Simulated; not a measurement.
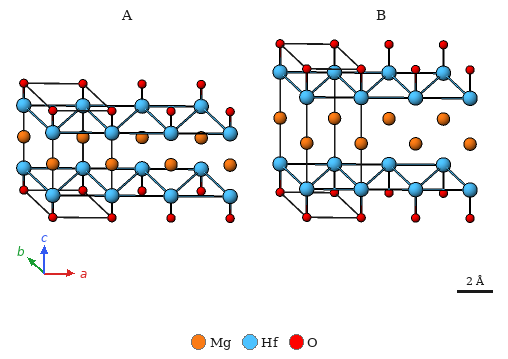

Two geometries of crystalline Hf2MgO (a generated structure, set up in P6/mmm) (coarse preliminary run), drawn at one scale. One is the start of a relaxation, the other its converged end. A ball-and-stick model of the cell of the calculation, repeated 3 × 1 × 1 with one cell outlined, seen from a free direction.

All numbers below come from an electronic-structure code, DFT PBE, scalar-relativistic, plane waves, PAW. Settings: plane-wave cutoff 420 eV; k-point mesh 6 × 6 × 4; occupations gaussian; smearing width 0.1 eV; no spin polarisation; cell and atoms relaxed; force threshold 0.04 eV/Å; at most 70 steps.

Question: Which one is relaxed?

Answer: Structure B is the relaxed one. The energy falls by 15.416 eV per cell of the calculation in 12 accepted moves (14 points after the start). Largest force component: 23 eV/Å at the start, 0.0016 eV/Å at the end. Pressure: 81.44 GPa at the start and 0.00 GPa at the end. The SCF was repeated twice at an unchanged geometry on a basis and grid sized afresh for the cell, which shifted the energy by 0.421 eV per cell of the calculation at most. The largest moves relative to the cell, 0.15 Å, are those of Hf atoms. Mg and O stay in place. The drawn cell changes as follows: a = b 3.401 → 3.131 Å (−7.9 %), c 7.237 → 10.064 Å (+39.1 %); the volume changes by +17.9 %. Near-neighbour distances that change, for instance: Hf–Mg 2.126 → 3.109 Å, Hf–Hf 2.986 → 3.846 Å, Hf–O 1.493 → 1.923 Å, Hf–Hf 3.401 → 3.131 Å. The space group stays P6/mmm (No. 191). The run took 54 s on 1 thread of Arm Neoverse V2, with other jobs on the host, peak memory 0.4 GiB.
